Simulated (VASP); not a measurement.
**Molecular dynamics, with input and output: CS$_{2}$ (part 1 of 7)**

CS$_{2}$ (disordered cell, 24 atoms in the cell), computed with Kohn-Sham DFT of a periodic cell, PBE, VASP PAW PBE potentials, recommended, no spin polarisation (VASP 6.6.1).

It belongs to a series of runs on one base structure; here: dynamics from the start.

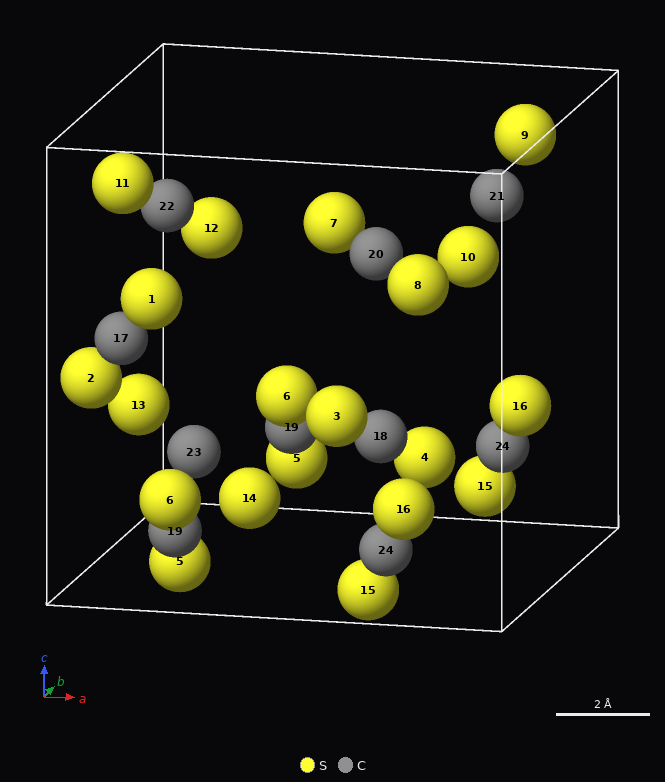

Fig. 1: The input geometry (spheres-only view of the cell of the calculation, seen slightly off an axis; atoms are numbered from 1 in the order of the input). An atom can appear more than once, as a periodic image.

## INCAR
```
SYSTEM = CS2
PREC     = Accurate       ! precision mode
ENCUT    = 520            ! plane-wave cutoff, eV
EDIFF    = 1E-5           ! SCF threshold, eV
ISMEAR   = -1             ! smearing method
SIGMA    = 0.02           ! smearing width, eV
LREAL    = Auto         
LASPH    = .True.         ! aspherical terms in the spheres
NELM     = 100            ! most SCF steps
ALGO     = Fast           ! electronic algorithm
ISIF     = 2              ! what is computed and relaxed
LWAVE    = .False.        ! write WAVECAR
LCHARG   = .False.        ! write CHGCAR
GGA      = PE             ! functional
NBANDS   = 82             ! bands
IBRION   = 0              ! ionic algorithm
NSW      = 40             ! ionic steps
POTIM    = 1.0            ! step
TEBEG    = 1000.0       
TEEND    = 1000.0       
ISYM     = 0            
NELMIN   = 4            
RANDOM_SEED= 205090 0 0   
MDALGO   = 3            
LANGEVIN_GAMMA= 20 20
```

## KPOINTS
```
Automatic mesh
0
Gamma
  1 1 1
  0 0 0
```

## POSCAR
```
CS2
1.0
   10.1315940000      0.0000000000      0.0000000000
    0.0000000000     10.1315940000      0.0000000000
    0.0000000000      0.0000000000     10.1315940000
S C
16 8
Direct
    0.2303281600      0.0011371000      0.6824566400
    0.0611717200      0.1442033300      0.4674393400
    0.5609152700      0.2989905500      0.3777265900
    0.6909261500      0.5436449100      0.2399385500
    0.2632079300      1.1160041400      0.0844062200
    0.3032374400      0.8761496200      0.2758795500
    0.5328874700      0.3882686600      0.7786386200
    0.7646680900      0.2016122700      0.6984097500
    0.8674350500      0.7195056300      0.9156309000
    0.7372274500      0.7387561700      0.6368606100
    0.0770324100      0.3526063000      0.8461615900
    0.2112817000      0.5905625900      0.7028258500
    0.0722820200      0.5082452000      0.3274051400
    0.3124262900      0.5214316800      0.1338336800
    0.6797951600      0.1055020700      0.0495291900
    0.8027439000     -0.0706667100      0.2721609500
    0.1455274100      0.0725201100      0.5748419000
    0.6259860200      0.4212703300      0.3094221800
    0.2832341100      0.9959014400      0.1800314500
    0.6488770900      0.2949828800      0.7385550400
    0.8023693300      0.7293252500      0.7763364900
    0.1444193200      0.4715058100      0.7747527900
    0.1920414500      0.5140835000      0.2300983500
    0.7410998600      0.0170968800      0.1604165300
```

Hardware: 1 thread of Intel Xeon (Granite Rapids), 64 GiB of memory available, shared host.

Launch command:
```bash
cat potpaw_PBE.64/S/POTCAR potpaw_PBE.64/C/POTCAR > POTCAR
mpirun -np 1 vasp_gam > vasp.out
```

## OSZICAR
```
N       E                     dE             d eps       ncg     rms          rms(c)
DAV:   1     0.113597259910E+04    0.11360E+04   -0.54321E+04   164   0.130E+03
DAV:   2     0.309099373913E+02   -0.11051E+04   -0.10621E+04   216   0.253E+02
DAV:   3    -0.135568602037E+03   -0.16648E+03   -0.16466E+03   192   0.106E+02
DAV:   4    -0.142084989916E+03   -0.65164E+01   -0.64204E+01   200   0.255E+01
DAV:   5    -0.142327105050E+03   -0.24212E+00   -0.24200E+00   208   0.441E+00    0.580E+01
RMM:   6    -0.134201200240E+03    0.81259E+01   -0.23296E+01   164   0.104E+01    0.333E+01
RMM:   7    -0.133331604161E+03    0.86960E+00   -0.67274E+00   164   0.728E+00    0.887E+00
RMM:   8    -0.133478384468E+03   -0.14678E+00   -0.23982E+00   172   0.382E+00    0.177E+00
RMM:   9    -0.133411976350E+03    0.66408E-01   -0.40699E-01   164   0.190E+00    0.508E-01
RMM:  10    -0.133414197886E+03   -0.22215E-02   -0.59066E-02   174   0.812E-01    0.422E-01
RMM:  11    -0.133415484085E+03   -0.12862E-02   -0.21942E-02   207   0.374E-01    0.211E-01
RMM:  12    -0.133415778628E+03   -0.29454E-03   -0.33875E-03   164   0.149E-01    0.456E-01
RMM:  13    -0.133415473824E+03    0.30480E-03   -0.63258E-04   166   0.823E-02    0.694E-02
RMM:  14    -0.133415467003E+03    0.68213E-05   -0.23331E-04   178   0.423E-02    0.244E-02
RMM:  15    -0.133415457904E+03    0.90984E-05   -0.39907E-05   129   0.197E-02
      1 T=   981. E= -.13037068E+03 F= -.13341546E+03 E0= -.13341546E+03  EK= 0.30448E+01 SP= 0.00E+00 SK= 0.00E+00
       N       E                     dE             d eps       ncg     rms          rms(c)
DAV:   1    -0.133373552383E+03    0.41915E-01   -0.55373E+00   168   0.791E+00    0.237E+00
RMM:   2    -0.133379954468E+03   -0.64021E-02   -0.14465E-01   164   0.131E+00    0.568E-01
RMM:   3    -0.133381138546E+03   -0.11841E-02   -0.26309E-02   178   0.564E-01    0.303E-01
RMM:   4    -0.133381136441E+03    0.21044E-05   -0.52111E-03   182   0.237E-01    0.333E-01
RMM:   5    -0.133381029873E+03    0.10657E-03   -0.66754E-04   183   0.851E-02    0.197E-01
RMM:   6    -0.133380967656E+03    0.62217E-04   -0.73616E-04   164   0.753E-02    0.101E-01
RMM:   7    -0.133380950817E+03    0.16839E-04   -0.75603E-05   162   0.321E-02    0.373E-02
RMM:   8    -0.133380945054E+03    0.57636E-05   -0.75146E-05   153   0.221E-02
      2 T=   980. E= -.13033962E+03 F= -.13338095E+03 E0= -.13338095E+03  EK= 0.30413E+01 SP= 0.00E+00 SK= 0.00E+00
       N       E                     dE             d eps       ncg     rms          rms(c)
DAV:   1    -0.133290535839E+03    0.90415E-01   -0.16678E-01   168   0.218E+00    0.757E-01
RMM:   2    -0.133294096232E+03   -0.35604E-02   -0.41372E-02   164   0.697E-01    0.214E-01
RMM:   3    -0.133294382410E+03   -0.28618E-03   -0.39116E-03   165   0.247E-01    0.236E-01
RMM:   4    -0.133294428142E+03   -0.45732E-04   -0.10718E-03   182   0.115E-01    0.206E-01
RMM:   5    -0.133294402454E+03    0.25688E-04   -0.20291E-04   164   0.492E-02    0.890E-02
RMM:   6    -0.133294415829E+03   -0.13376E-04   -0.17591E-04   164   0.376E-02    0.385E-02
RMM:   7    -0.133294408974E+03    0.68554E-05   -0.20559E-05   102   0.173E-02
      3 T=   983. E= -.13024528E+03 F= -.13329441E+03 E0= -.13329441E+03  EK= 0.30491E+01 SP= 0.00E+00 SK= 0.00E+00
       N       E                     dE             d eps       ncg     rms          rms(c)
DAV:   1    -0.133177551630E+03    0.11686E+00   -0.13841E-01   184   0.201E+00    0.635E-01
RMM:   2    -0.133180710268E+03   -0.31586E-02   -0.37093E-02   164   0.646E-01    0.207E-01
RMM:   3    -0.133181018171E+03   -0.30790E-03   -0.38724E-03   168   0.237E-01    0.225E-01
RMM:   4    -0.133181052490E+03   -0.34319E-04   -0.92398E-04   177   0.106E-01    0.186E-01
RMM:   5    -0.133181030853E+03    0.21638E-04   -0.20341E-04   164   0.487E-02    0.647E-02
RMM:   6    -0.133181044707E+03   -0.13854E-04   -0.13809E-04   164   0.344E-02    0.357E-02
RMM:   7    -0.133181037395E+03    0.73111E-05   -0.18040E-05   100   0.158E-02
      4 T=   978. E= -.13014777E+03 F= -.13318104E+03 E0= -.13318104E+03  EK= 0.30333E+01 SP= 0.00E+00 SK= 0.00E+00
       N       E                     dE             d eps       ncg     rms          rms(c)
DAV:   1    -0.133030261412E+03    0.15078E+00   -0.23419E-01   184   0.233E+00    0.954E-01
RMM:   2    -0.133033629192E+03   -0.33678E-02   -0.41921E-02   164   0.669E-01    0.199E-01
RMM:   3    -0.133033820284E+03   -0.19109E-03   -0.40582E-03   164   0.243E-01    0.160E-01
RMM:   4    -0.133033864321E+03   -0.44037E-04   -0.13127E-03   183   0.117E-01    0.144E-01
RMM:   5    -0.133033847139E+03    0.17181E-04   -0.17596E-04   165   0.470E-02    0.595E-02
RMM:   6    -0.133033851055E+03   -0.39158E-05   -0.90227E-05   164   0.301E-02
      5 T=   946. E= -.13009784E+03 F= -.13303385E+03 E0= -.13303385E+03  EK= 0.29360E+01 SP= 0.00E+00 SK= 0.00E+00
       N       E                     dE             d eps       ncg     rms          rms(c)
DAV:   1    -0.132897614090E+03    0.13623E+00   -0.21996E-01   184   0.218E+00    0.701E-01
RMM:   2    -0.132900227705E+03   -0.26136E-02   -0.34584E-02   164   0.629E-01    0.237E-01
RMM:   3    -0.132900495832E+03   -0.26813E-03   -0.38305E-03   171   0.228E-01    0.222E-01
RMM:   4    -0.132900505968E+03   -0.10136E-04   -0.89124E-04   175   0.103E-01    0.145E-01
RMM:   5    -0.132900503392E+03    0.25759E-05   -0.23583E-04   164   0.501E-02    0.334E-02
RMM:   6    -0.132900510064E+03   -0.66715E-05   -0.72525E-05   149   0.273E-02
      6 T=   894. E= -.13012846E+03 F= -.13290051E+03 E0= -.13290051E+03  EK= 0.27721E+01 SP= 0.00E+00 SK= 0.00E+00
       N       E                     dE             d eps       ncg     rms          rms(c)
DAV:   1    -0.132785412505E+03    0.11509E+00   -0.16514E-01   184   0.195E+00    0.626E-01
RMM:   2    -0.132787883578E+03   -0.24711E-02   -0.30385E-02   164   0.577E-01    0.192E-01
RMM:   3    -0.132788142709E+03   -0.25913E-03   -0.34644E-03   170   0.217E-01    0.207E-01
RMM:   4    -0.132788158870E+03   -0.16161E-04   -0.79759E-04   176   0.968E-02    0.156E-01
RMM:   5    -0.132788146516E+03    0.12354E-04   -0.22933E-04   164   0.489E-02    0.217E-02
RMM:   6    -0.132788152620E+03   -0.61045E-05   -0.66856E-05   151   0.274E-02
      7 T=   886. E= -.13003987E+03 F= -.13278815E+03 E0= -.13278815E+03  EK= 0.27483E+01 SP= 0.00E+00 SK= 0.00E+00
       N       E                     dE             d eps       ncg     rms          rms(c)
DAV:   1    -0.132673654767E+03    0.11449E+00   -0.14589E-01   184   0.193E+00    0.555E-01
RMM:   2    -0.132676331782E+03   -0.26770E-02   -0.31078E-02   164   0.590E-01    0.140E-01
RMM:   3    -0.132676564118E+03   -0.23234E-03   -0.31990E-03   166   0.220E-01    0.136E-01
RMM:   4    -0.132676602895E+03   -0.38777E-04   -0.88043E-04   180   0.101E-01    0.119E-01
RMM:   5    -0.132676579338E+03    0.23557E-04   -0.19759E-04   164   0.472E-02    0.302E-02
RMM:   6    -0.132676588963E+03   -0.96255E-05   -0.89773E-05   162   0.301E-02
      8 T=   902. E= -.12987878E+03 F= -.13267659E+03 E0= -.13267659E+03  EK= 0.27978E+01 SP= 0.00E+00 SK= 0.00E+00
       N       E                     dE             d eps       ncg     rms          rms(c)
DAV:   1    -0.132559983257E+03    0.11660E+00   -0.30170E-01   184   0.242E+00    0.726E-01
RMM:   2    -0.132563205159E+03   -0.32219E-02   -0.39683E-02   164   0.655E-01    0.186E-01
RMM:   3    -0.132563470739E+03   -0.26558E-03   -0.41666E-03   166   0.248E-01    0.171E-01
RMM:   4    -0.132563506166E+03   -0.35428E-04   -0.11599E-03   178   0.116E-01    0.137E-01
RMM:   5    -0.132563486879E+03    0.19287E-04   -0.26404E-04   164   0.549E-02    0.261E-02
RMM:   6    -0.132563495648E+03   -0.87696E-05   -0.91724E-05   163   0.317E-02
      9 T=   889. E= -.12980497E+03 F= -.13256350E+03 E0= -.13256350E+03  EK= 0.27585E+01 SP= 0.00E+00 SK= 0.00E+00
       N       E                     dE             d eps       ncg     rms          rms(c)
DAV:   1    -0.132476338182E+03    0.87149E-01   -0.31232E-01   184   0.243E+00    0.816E-01
RMM:   2    -0.132479134841E+03   -0.27967E-02   -0.41794E-02   164   0.664E-01    0.246E-01
RMM:   3    -0.132479327237E+03   -0.19240E-03   -0.46079E-03   167   0.252E-01    0.196E-01
RMM:   4    -0.132479311456E+03    0.15781E-04   -0.12794E-03   176   0.120E-01    0.129E-01
RMM:   5    -0.132479303900E+03    0.75562E-05   -0.26934E-04   167   0.557E-02    0.341E-02
RMM:   6    -0.132479312395E+03   -0.84950E-05   -0.92205E-05   158   0.299E-02
     10 T=   826. E= -.12991723E+03 F= -.13247931E+03 E0= -.13247931E+03  EK= 0.25621E+01 SP= 0.00E+00 SK= 0.00E+00
       N       E                     dE             d eps       ncg     rms          rms(c)
DAV:   1    -0.132412014050E+03    0.67290E-01   -0.31570E-01   184   0.244E+00    0.791E-01
RMM:   2    -0.132415033394E+03   -0.30193E-02   -0.38416E-02   164   0.644E-01    0.178E-01
RMM:   3    -0.132415278565E+03   -0.24517E-03   -0.41637E-03   167   0.244E-01    0.147E-01
RMM:   4    -0.132415298009E+03   -0.19444E-04   -0.11167E-03   181   0.113E-01    0.121E-01
RMM:   5    -0.132415281370E+03    0.16639E-04   -0.19990E-04   166   0.479E-02    0.372E-02
RMM:   6    -0.132415287991E+03   -0.66208E-05   -0.74718E-05   161   0.273E-02
     11 T=   795. E= -.12994870E+03 F= -.13241529E+03 E0= -.13241529E+03  EK= 0.24666E+01 SP= 0.00E+00 SK= 0.00E+00
       N       E                     dE             d eps       ncg     rms          rms(c)
DAV:   1    -0.132362360146E+03    0.52921E-01   -0.20005E-01   184   0.217E+00    0.907E-01
RMM:   2    -0.132365686441E+03   -0.33263E-02   -0.42443E-02   164   0.645E-01    0.175E-01
RMM:   3    -0.132365894769E+03   -0.20833E-03   -0.41781E-03   165   0.243E-01    0.162E-01
RMM:   4    -0.132365922482E+03   -0.27713E-04   -0.11996E-03   184   0.114E-01    0.159E-01
RMM:   5    -0.132365882710E+03    0.39772E-04   -0.23967E-04   166   0.495E-02    0.491E-02
RMM:   6    -0.132365891198E+03   -0.84876E-05   -0.12028E-04   159   0.323E-02    0.237E-02
RMM:   7    -0.132365886389E+03    0.48086E-05   -0.16096E-05   103   0.139E-02
     12 T=   815. E= -.12983605E+03 F= -.13236589E+03 E0= -.13236589E+03  EK= 0.25298E+01 SP= 0.00E+00 SK= 0.00E+00
       N       E                     dE             d eps       ncg     rms          rms(c)
DAV:   1    -0.132313590143E+03    0.52301E-01   -0.23257E-01   184   0.235E+00    0.916E-01
RMM:   2    -0.132317392747E+03   -0.38026E-02   -0.45229E-02   164   0.687E-01    0.203E-01
RMM:   3    -0.132317658700E+03   -0.26595E-03   -0.43707E-03   165   0.253E-01    0.227E-01
RMM:   4    -0.132317709522E+03   -0.50823E-04   -0.12748E-03   183   0.119E-01    0.198E-01
RMM:   5    -0.132317675918E+03    0.33605E-04   -0.24850E-04   164   0.531E-02    0.452E-02
RMM:   6    -0.132317687234E+03   -0.11317E-04   -0.10924E-04   163   0.335E-02    0.266E-02
RMM:   7    -0.132317687484E+03   -0.25042E-06   -0.18402E-05   103   0.151E-02
     13 T=   840. E= -.12971106E+03 F= -.13231769E+03 E0= -.13231769E+03  EK= 0.26066E+01 SP= 0.00E+00 SK= 0.00E+00
       N       E                     dE             d eps       ncg     rms          rms(c)
DAV:   1    -0.132258858409E+03    0.58829E-01   -0.14182E-01   184   0.217E+00    0.986E-01
RMM:   2    -0.132262331487E+03   -0.34731E-02   -0.42157E-02   164   0.658E-01    0.167E-01
RMM:   3    -0.132262588022E+03   -0.25653E-03   -0.41008E-03   165   0.239E-01    0.181E-01
RMM:   4    -0.132262662802E+03   -0.74780E-04   -0.12843E-03   190   0.112E-01    0.186E-01
RMM:   5    -0.132262628138E+03    0.34664E-04   -0.16089E-04   163   0.431E-02    0.647E-02
RMM:   6    -0.132262640258E+03   -0.12120E-04   -0.12965E-04   163   0.328E-02    0.449E-02
RMM:   7    -0.132262632504E+03    0.77544E-05   -0.17989E-05   101   0.151E-02
     14 T=   834. E= -.12967528E+03 F= -.13226263E+03 E0= -.13226263E+03  EK= 0.25874E+01 SP= 0.00E+00 SK= 0.00E+00
       N       E                     dE             d eps       ncg     rms          rms(c)
DAV:   1    -0.132191805588E+03    0.70835E-01   -0.21712E-01   184   0.242E+00    0.880E-01
RMM:   2    -0.132195878311E+03   -0.40727E-02   -0.48284E-02   164   0.713E-01    0.196E-01
RMM:   3    -0.132196101058E+03   -0.22275E-03   -0.43766E-03   164   0.256E-01    0.192E-01
RMM:   4    -0.132196126238E+03   -0.25179E-04   -0.12621E-03   182   0.121E-01    0.161E-01
RMM:   5    -0.132196092727E+03    0.33511E-04   -0.22974E-04   164   0.522E-02    0.470E-02
RMM:   6    -0.132196102258E+03   -0.95311E-05   -0.10793E-04   162   0.334E-02    0.189E-02
RMM:   7    -0.132196099806E+03    0.24523E-05   -0.16850E-05   103   0.149E-02
     15 T=   790. E= -.12974674E+03 F= -.13219610E+03 E0= -.13219610E+03  EK= 0.24494E+01 SP= 0.00E+00 SK= 0.00E+00
       N       E                     dE             d eps       ncg     rms          rms(c)
DAV:   1    -0.132101611620E+03    0.94491E-01   -0.12860E-01   184   0.205E+00    0.641E-01
RMM:   2    -0.132105097826E+03   -0.34862E-02   -0.41372E-02   164   0.651E-01    0.171E-01
RMM:   3    -0.132105402614E+03   -0.30479E-03   -0.41647E-03   167   0.245E-01    0.195E-01
RMM:   4    -0.132105448898E+03   -0.46283E-04   -0.10727E-03   185   0.110E-01    0.194E-01
RMM:   5    -0.132105439008E+03    0.98894E-05   -0.13163E-04   164   0.388E-02    0.189E-01
RMM:   6    -0.132105413910E+03    0.25098E-04   -0.33391E-05   119   0.177E-02    0.143E-01
RMM:   7    -0.132105422502E+03   -0.85914E-05   -0.50119E-04   208   0.461E-02    0.840E-02
RMM:   8    -0.132105407322E+03    0.15179E-04   -0.12823E-05   100   0.121E-02    0.625E-02
RMM:   9    -0.132105389841E+03    0.17481E-04   -0.91398E-05   150   0.195E-02    0.512E-03
RMM:  10    -0.132105390238E+03   -0.39743E-06   -0.56771E-06   100   0.760E-03
     16 T=   736. E= -.12982211E+03 F= -.13210539E+03 E0= -.13210539E+03  EK= 0.22833E+01 SP= 0.00E+00 SK= 0.00E+00
       N       E                     dE             d eps       ncg     rms          rms(c)
DAV:   1    -0.132020112769E+03    0.85277E-01   -0.19751E-01   184   0.214E+00    0.776E-01
RMM:   2    -0.132023433624E+03   -0.33209E-02   -0.40255E-02   164   0.652E-01    0.209E-01
RMM:   3    -0.132023697742E+03   -0.26412E-03   -0.40031E-03   164   0.244E-01    0.236E-01
RMM:   4    -0.132023736533E+03   -0.38791E-04   -0.11370E-03   182   0.115E-01    0.194E-01
RMM:   5    -0.132023709838E+03    0.26695E-04   -0.27547E-04   164   0.529E-02    0.180E-02
RMM:   6    -0.132023716380E+03   -0.65419E-05   -0.68875E-05   161   0.292E-02
     17 T=   693. E= -.12987529E+03 F= -.13202372E+03 E0= -.13202372E+03  EK= 0.21484E+01 SP= 0.00E+00 SK= 0.00E+00
       N       E                     dE             d eps       ncg     rms          rms(c)
DAV:   1    -0.131958766695E+03    0.64943E-01   -0.27290E-01   184   0.234E+00    0.832E-01
RMM:   2    -0.131961959775E+03   -0.31931E-02   -0.37487E-02   164   0.640E-01    0.171E-01
RMM:   3    -0.131962206553E+03   -0.24678E-03   -0.36962E-03   165   0.234E-01    0.187E-01
RMM:   4    -0.131962265124E+03   -0.58571E-04   -0.10962E-03   182   0.109E-01    0.161E-01
RMM:   5    -0.131962246779E+03    0.18345E-04   -0.19862E-04   164   0.484E-02    0.259E-02
RMM:   6    -0.131962253075E+03   -0.62957E-05   -0.67134E-05   161   0.280E-02
     18 T=   683. E= -.12984404E+03 F= -.13196225E+03 E0= -.13196225E+03  EK= 0.21182E+01 SP= 0.00E+00 SK= 0.00E+00
       N       E                     dE             d eps       ncg     rms          rms(c)
DAV:   1    -0.131908358181E+03    0.53889E-01   -0.19934E-01   184   0.209E+00    0.753E-01
RMM:   2    -0.131911412253E+03   -0.30541E-02   -0.35693E-02   164   0.617E-01    0.172E-01
RMM:   3    -0.131911645651E+03   -0.23340E-03   -0.35048E-03   166   0.225E-01    0.187E-01
```

The PBE dynamics run behind this (24 atoms in its input) took 23 min on one MPI rank of Intel Xeon 6975P-C (Granite Rapids). The machine was shared with other jobs.
